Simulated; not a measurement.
# Where in k electrons pass: Ir/BeO/Ir

Electrons pass Ir/BeO/Ir along the stacking direction (PBE). Each point is one wave vector in the plane, which is kept on the way through; one spin is counted, at the Fermi level. The mesh has 18 × 18 points. The parts are Ir fcc (111), BeO wurtzite (0001) and Ir fcc (111). To fit on one net, parts of the stack are strained in the plane by up to 1.0 %. Spin–orbit coupling is left out. The barrier has 12 atomic layers.

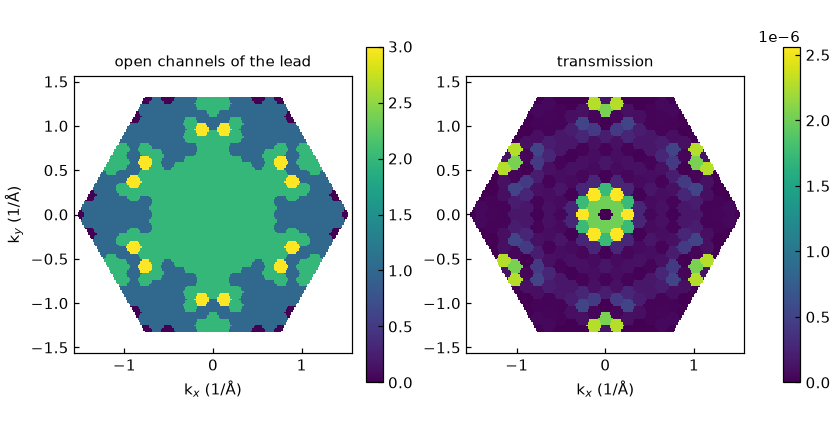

Averaged over the zone the lead offers 1.52 channels a cell and 3.5 × 10⁻⁷ passes, 2.3 × 10⁻⁵ %. PBE makes the gap of a barrier too small, which as a rule lets too much through.

Values given without a source come from calculations.

Run time: 2.5 min on 4 threads of Arm Neoverse V1, shared host (SCF, transmission and DOS, PBE, Be3Ir8O3, 28 atoms, k-mesh 12×12×1, cutoff 420 eV).
